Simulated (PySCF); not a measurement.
**C$_{7}$H$_{13}$NSi$_{2}$ (SMILES [SiH3]CC[SiH2]c1ccccn1): density, localisation and related maps**

```xyz
23

Si   -4.2512    0.6325    0.4700
C    -2.8448   -0.6424    0.3592
C    -1.4865    0.0046    0.0890
Si   -0.0713   -1.2541    0.0309
C     1.5782   -0.3333   -0.0871
C     2.8005   -0.9943   -0.1660
C     3.9698   -0.2582   -0.2422
C     3.8840    1.1254   -0.2366
C     2.6237    1.6978   -0.1544
N     1.5088    0.9956   -0.0821
H    -4.3492    1.3608   -0.7974
H    -3.9666    1.5778    1.5526
H    -5.5186   -0.0513    0.7396
H    -3.0591   -1.3676   -0.4286
H    -2.7912   -1.2146    1.2875
H    -1.2756    0.7478    0.8595
H    -1.5285    0.5529   -0.8535
H    -0.1950   -2.1572   -1.1248
H    -0.0506   -2.0870    1.2443
H     2.8202   -2.0739   -0.1662
H     4.9307   -0.7507   -0.3028
H     4.7681    1.7421   -0.2925
H     2.4996    2.7741   -0.1424
```

Geometry: GFN2-xTB.

These are results of PySCF, PBE0/pcSseg-1, SCF density, gas phase, non-relativistic, not measurements.

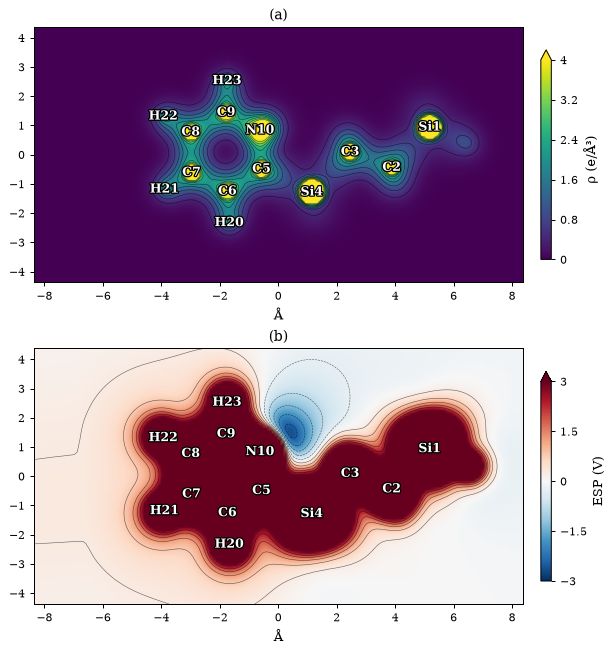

Figure 1. (a) electron density; (b) molecular electrostatic potential on the plane of atoms N10, C9 and H23.

Q: Read the bonding off the picture.

A:
- Atoms in the plane: Si, C, N and H.
- C–N (1.32 Å): the density is about 2.5 e/Å³ at the midpoint.
- C–C (1.38 Å): ρ is about 2.1 e/Å³ halfway.
- C–Si (1.89 Å): ρ at the midpoint is about 0.95 e/Å³.
- C–H (1.08 Å): ρ is about 2 e/Å³ halfway.
- C–C (1.53 Å): ρ at the midpoint is about 1.6 e/Å³.
- In this plane, outside the dense part of the molecule, the potential is most negative (−2.6 V) near N10.

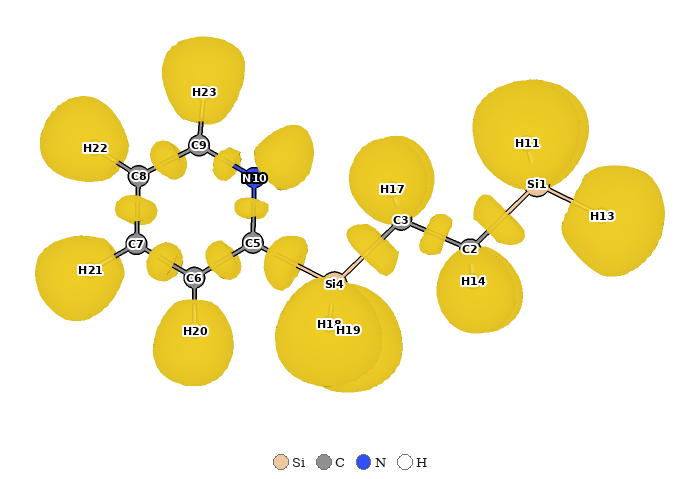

Figure 2. Isosurface of the electron localisation function at 0.8 (yellow), seen across its widest extent. Core shells and regions of very low density are left out.

Q: What do the ELF domains correspond to?

A: The surface consists of five regions between bonded C–C atoms (shared pairs), two regions between bonded C–N atoms (shared pairs), three regions between bonded C–Si atoms (shared pairs), 13 regions around hydrogen nuclei and one lobe on N, pointing away from the bonds (lone pairs). Along the contacts the grid gives the following. C–N (1.32 Å): the ELF peaks at about 0.90 between the atoms; a covalent bond. C–C (1.38 Å): the ELF peaks at about 0.95 between the atoms: localised, covalent bonding.

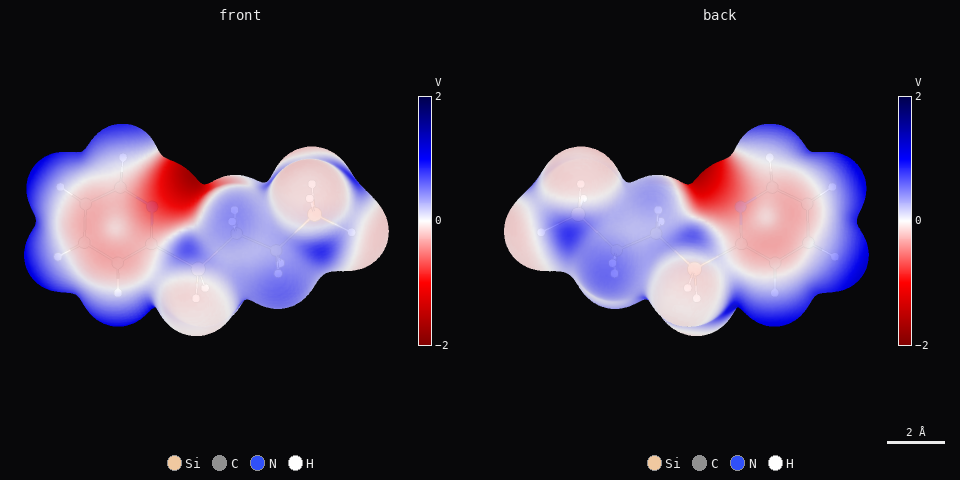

Figure 3. The electrostatic potential painted on the density surface at 0.002 e/bohr³, seen from the front and from behind; red is negative and blue positive.

Q: Describe the electrostatic potential map.

A: The most negative region (about −1.6 V, or −37 kcal/mol for a unit charge) lies over N10, the most positive (about +1.1 V, or +25 kcal/mol for a unit charge) over Si4, H21 and H22. N10 is a likely acceptor of a hydrogen bond.

Q: How polar is the molecule by this calculation?

A: Its dipole moment is 2.38 D.

The PBE0/pcSseg-1 NMR shielding run behind this (23 atoms in its input) needed 84 s of wall time on one thread of Arm Neoverse V1, with a peak memory of 1.2 GiB. The host was shared with other jobs, which can slow a run.
